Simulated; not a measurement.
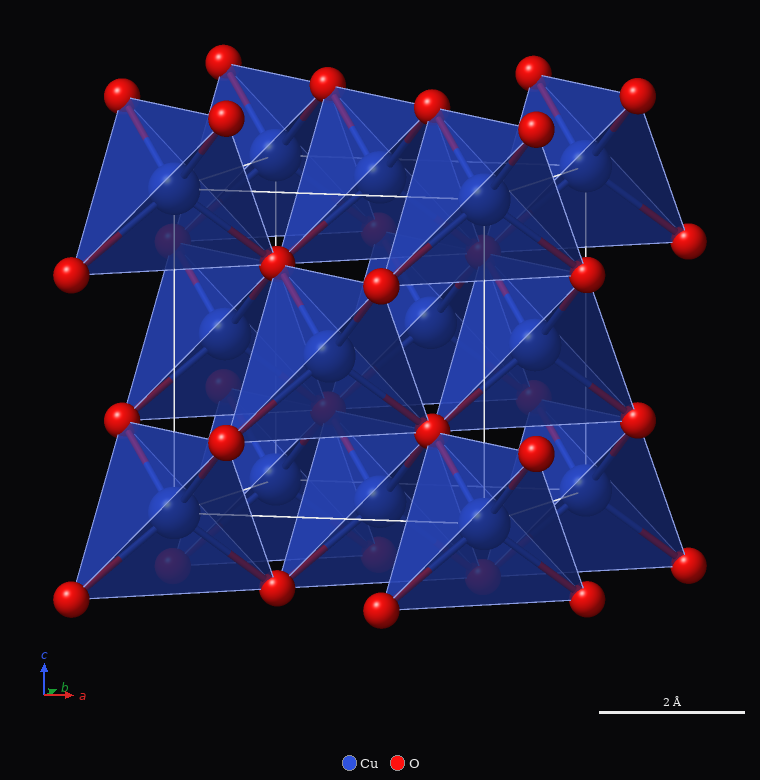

**Figure 1.** The input geometry (polyhedral view of the cell 4 times as large as that of the calculation, set on its symmetry axes, seen slightly off an axis; polyhedra are completed across the faces of the cell).

# Single-point calculation of CuO

The run: single-point calculation of CuO (F-43m, 2 atoms in the cell). Method and program: DFT, PBE, plane waves, PAW.

Input:
```yaml
crystal:
  lattice:
    - [0.0, 2.2618016073, 2.2618016073]
    - [2.2618016073, 0.0, 2.2618016073]
    - [2.2618016073, 2.2618016073, 0.0]
  atoms:
    - { symbol: Cu, position: [0.0, 0.0, 0.0] }
    - { symbol: O, position: [0.25, 0.25, 0.25] }
kpoints:
  mp_grid: { grid: [8, 8, 8] }
scf:
  occupations: { method: fermi_dirac, width: 0.05 }
  convergence: { dr2_threshold: 0.0 }
  max_iter: 75
hamiltonian:
  xc: pbe
  pseudopotentials: { kind: paw }
output:
  forces: true
  stress: true
  eigenvalues: true
  efg: { contact_densities: true }
```

Run on 1 thread of Arm Neoverse V2, 24 GiB of memory available, shared host.

Command:
```bash
dft run input.yaml --threads 1 --pin off --max-ram 2048MiB --backend cpu --events-out ev --progress --plain --runs-dir out
```

What the program printed:
```
Error: invalid value for `scf.convergence.dr2_threshold`: must be finite and > 0; got 0 eV
```

What the run reported:

```csv
quantity,value
outcome,refused by the program
space group (tolerance 0.01 Å),F-43m (216)
```

What went wrong:

This input holds a deliberate fault: a threshold that can't be met (`scf.convergence.dr2_threshold`). The program refused the input: “invalid value for `scf.convergence.dr2_threshold`: must be finite and > 0; got 0 eV”

Timing: the run behind this (2 atoms in its input) lasted 0.02 s of wall time on one thread of Arm Neoverse V2. The machine was shared, and the program was a development build.
